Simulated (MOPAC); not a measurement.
**C5H6S (3-methylthiophene): AM1**

Aim: the vertical ionisation energy of C5H6S (3-methylthiophene) at AM1, from 2 runs. 

The results are computed with MOPAC 23.2.5.

1 further run of the same task is left out (set aside as unsound or not needed).

### Step 1. Starting point

C5H6S has 12 atoms, charge 0, and is taken as a singlet. SMILES: `Cc1ccsc1`. The shape was relaxed beforehand at AM1.

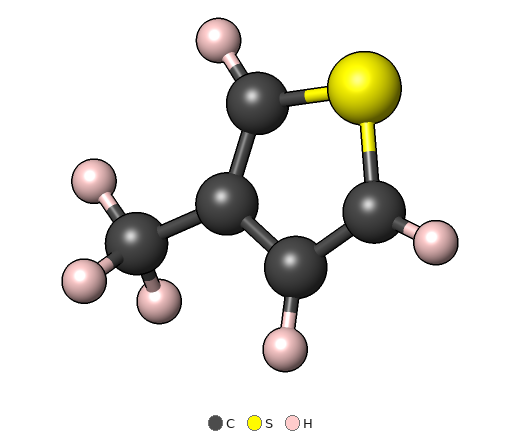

The structure, seen from a chosen angle (carbon dark grey, sulfur yellow, hydrogen pink).

### Step 2. The harmonic vibrations at AM1

Contents of mol.mop:

```
AM1 THERMO(200,600,200) FORCE AUX(PRECISION=9) THREADS=1
C5H6S frequencies

C     -0.552167 +1    -0.587028 +1     1.506304 +1
C     -0.170931 +1     0.032113 +1     0.229838 +1
C      0.779778 +1    -0.557118 +1    -0.672650 +1
C      0.961846 +1     0.217333 +1    -1.794699 +1
S      0.018232 +1     1.597711 +1    -1.749850 +1
C     -0.654736 +1     1.225717 +1    -0.266914 +1
H     -1.303794 +1     0.038216 +1     2.047937 +1
H     -0.994906 +1    -1.599735 +1     1.329972 +1
H      0.346284 +1    -0.709063 +1     2.162491 +1
H      1.280763 +1    -1.504731 +1    -0.466922 +1
H      1.628607 +1    -0.013211 +1    -2.623396 +1
H     -1.384749 +1     1.864194 +1     0.226941 +1
```

The run is started by

```
$ mopac mol.mop
```

mol.out:

```text
MOPAC v23.2.5
AM1 CALCULATION RESULTS
[...]
           Empirical Formula: C5 H6 S  =    12 atoms
      MOLECULAR POINT GROUP   :   Cs
[...]
 DIPOLE           X         Y         Z       TOTAL
 POINT-CHG.     1.516    -1.097     0.001     1.871
 HYBRID        -1.459     0.983    -0.000     1.759
 SUM            0.057    -0.114     0.000     0.128
          GRADIENT NORM =   0.03378
[...]
          ZERO POINT ENERGY      60.203 KCAL/MOL
[...]
 FREQUENCY            54.65         C  1 -- H  8         +33.1% (999.0%)      0.1%
[...]
 FREQUENCY           225.18         C  1 -- C  2         +24.6% (236.5%)      0.0%
[...]
 FREQUENCY          3145.92         C  1 -- H  7         +40.0% ( 61.0%)     97.3%
[...]
 FREQUENCY          3244.86         C  3 -- H 10         +82.8% ( 92.7%)    100.0%
[...]
 FREQUENCY          3253.27         C  6 -- H 12         +62.1% ( 79.9%)    100.0%
[...]
 FREQUENCY          3260.14         C  4 -- H 11         +51.0% ( 72.4%)    100.0%
[...]
   TEMP. (K)   PARTITION FUNCTION   H.O.F.    ENTHALPY  HEAT CAPACITY ENTROPY
                                   KCAL/MOL   CAL/MOLE    CAL/K/MOL  CAL/K/MOL
 298.00  VIB.     0.1229D+02                  1849.6873    14.5434    11.1925
         ROT.     0.1499D+06                   888.2803     2.9808    26.6636
         INT.     0.1842D+07                  2737.9676    17.5242    37.8561
         TRA.     0.9402D+27                  1480.4672     4.9680    39.6605
         TOT.                       19.272    4218.4348    22.4922    77.5166
 200.00  VIB.     0.4669D+01                   737.7781     8.2828     6.7510
         ROT.     0.8241D+05                   596.1613     2.9808    25.4749
[...]
           FORCE CONSTANT IN CARTESIAN COORDINATES (Millidynes/A)
    ATOM   CHEMICAL       X               Y               Z
   NUMBER   SYMBOL  FORCE CONSTANT  FORCE CONSTANT  FORCE CONSTANT
      1       C        9.578349        8.181023        7.679273
      2       C       14.689296       11.172422        2.701431
      3       C       12.238969       12.302665        2.245550
      4       C       13.167869        7.213773        1.888607
      5       S        4.977485        4.566545        0.651797
      6       C        7.011288       13.401917        1.888869
      7       H        1.409500        4.706450        0.646609
      8       H        1.315128        1.673048        3.667128
      9       H        1.314584        1.672420        3.668300
     10       H        1.630790        4.977233        0.359167
[...]
 * JOB ENDED NORMALLY *
[...]
```

Wall time 0.18 s (1 thread of Arm Neoverse V1, shared host).

### Step 3. The doublet cation: a single-point energy at AM1

Contents of mol.mop:

```
AM1 1SCF DISP CHARGE=1 UHF AUX(PRECISION=9) THREADS=1
C5H6S energy

C -0.552167 1 -0.587028 1 1.506304 1
C -0.170931 1 0.032113 1 0.229838 1
C 0.779778 1 -0.557118 1 -0.672650 1
C 0.961846 1 0.217333 1 -1.794699 1
S 0.018232 1 1.597711 1 -1.749850 1
C -0.654736 1 1.225717 1 -0.266914 1
H -1.303794 1 0.038216 1 2.047937 1
H -0.994906 1 -1.599735 1 1.329972 1
H 0.346284 1 -0.709063 1 2.162491 1
H 1.280763 1 -1.504731 1 -0.466922 1
H 1.628607 1 -0.013211 1 -2.623396 1
H -1.384749 1 1.864194 1 0.226941 1
```

The run is started by

```
$ mopac mol.mop
```

mol.out, shortened:

```text
MOPAC v23.2.5
AM1 CALCULATION RESULTS
[...]
           Empirical Formula: C5 H6 S  =    12 atoms
      MOLECULAR POINT GROUP   :   Cs
[...]
     SCF FIELD WAS ACHIEVED
[...]
                              SUM =        214.92135 KCAL/MOL = FINAL HEAT OF FORMATION
          TOTAL ENERGY            =       -908.35783 EV
          ELECTRONIC ENERGY       =      -3486.39383 EV
          CORE-CORE REPULSION     =       2578.03600 EV
          COSMO AREA              =        131.60 SQUARE ANGSTROMS
          COSMO VOLUME            =        122.69 CUBIC ANGSTROMS
          IONIZATION POTENTIAL    =         14.953315 EV
          ALPHA SOMO LUMO (EV)    =        -14.953 -5.384
          BETA  SOMO LUMO (EV)    =        -15.497 -7.999
          NO. OF ALPHA ELECTRONS  =         16
          NO. OF BETA  ELECTRONS  =         15
          MOLECULAR WEIGHT        =         98.1624         POINT GROUP:  Cs
[...]
                             CARTESIAN COORDINATES
   1    C       -0.552167000    -0.587028000     1.506304000
[...]
              NET ATOMIC CHARGES AND DIPOLE CONTRIBUTIONS
  ATOM NO.   TYPE          CHARGE      No. of ELECS.   s-Pop       p-Pop
    1          C          -0.216057        4.2161     1.21846     2.99760
    2          C           0.073662        3.9263     1.22372     2.70262
    3          C          -0.003766        4.0038     1.24530     2.75846
    4          C          -0.538288        4.5383     1.27712     3.26117
    5          S           1.129459        4.8705     1.81360     3.05694
    6          C          -0.556916        4.5569     1.27741     3.27951
    7          H           0.132970        0.8670     0.86703
    8          H           0.151093        0.8489     0.84891
    9          H           0.151127        0.8489     0.84887
   10          H           0.213195        0.7868     0.78680
   11          H           0.232319        0.7677     0.76768
   12          H           0.231201        0.7688     0.76880
 DIPOLE           X         Y         Z       TOTAL
 POINT-CHG.    -0.072     1.715    -1.719     2.429
 HYBRID         0.254    -1.352     1.036     1.722
 SUM            0.183     0.363    -0.684     0.795
[...]
                    (S**2)  =    0.911888
[...]
 * JOB ENDED NORMALLY *
[...]
```

Run time: 0.06 s. Hardware: 1 thread of Arm Neoverse V1, shared host.

### Step 4. Results

At AM1:

```
                                          quantity           value
                     run 2, AM1: heat of formation   19.3 kcal/mol
            run 2, AM1: lowest harmonic wavenumber         55 cm⁻¹
           run 2, AM1: highest harmonic wavenumber       3260 cm⁻¹
                     run 2, AM1: zero-point energy    251.9 kJ/mol
                      doublet cation: total energy    -33.38153 Eh
        doublet cation: HOMO energy (over α and β)       -14.95 eV
        doublet cation: LUMO energy (over α and β)        -8.00 eV
                 doublet cation: heat of formation  214.9 kcal/mol
                              doublet cation: ⟨S²⟩           0.912
vertical ionisation energy (to the doublet cation)        8.484 eV
```

Removing an electron at fixed nuclei costs 8.48 eV (819 kJ/mol). All 30 modes (run 2, AM1) are real, so the shape is a minimum at this level. ⟨S²⟩ (doublet cation) is 0.91 where a pure doublet has 0.75: the reference is spin-contaminated.
